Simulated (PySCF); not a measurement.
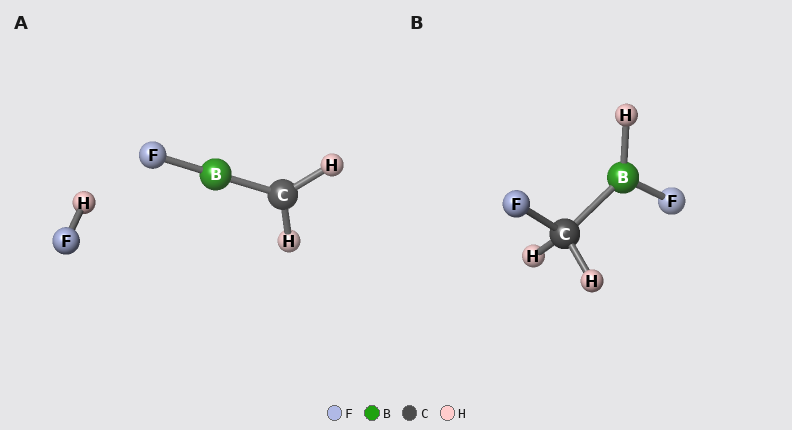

2 stationary structures of one formula. Geometries: PBE0-D4/def2-TZVP. Electronic energies: RHF-CCSD(T) (frozen core)/def2-TZVPP (PySCF 2.14.0), without zero-point energy. No frequency run is at hand to confirm each as a minimum. Each is one conformer, not always the lowest.

Which structure is the most stable?

Answer. B is lowest (Cs); A lies 121.8 kJ/mol above it (C1).

Give E(B) − E(A) in kJ/mol at these levels too: r2SCAN-D4/def2-TZVPP; PBE0-D4/def2-TZVP; RHF-CCSD(T) (frozen core)/def2-TZVPP; PBE-D4/def2-TZVPP; B3LYP-D4/def2-TZVPP; PBE0-D4/def2-TZVPP; ωB97M-V/def2-TZVPP.

```tsv
level	E(B) − E(A) (kJ/mol)
r2SCAN-D4/def2-TZVPP	−127.2
PBE0-D4/def2-TZVP	−135.8
RHF-CCSD(T) (frozen core)/def2-TZVPP	−121.8
PBE-D4/def2-TZVPP	−120.7
B3LYP-D4/def2-TZVPP	−122.6
PBE0-D4/def2-TZVPP	−130.8
ωB97M-V/def2-TZVPP	−125.9
```

Run times: 14 timed runs behind this (inputs of 7 atoms) took 4.9 s to 3.7 min of wall time each (median 10 s), on 2 threads of AMD EPYC 9R45. The hosts were shared with other jobs, which can slow a run.
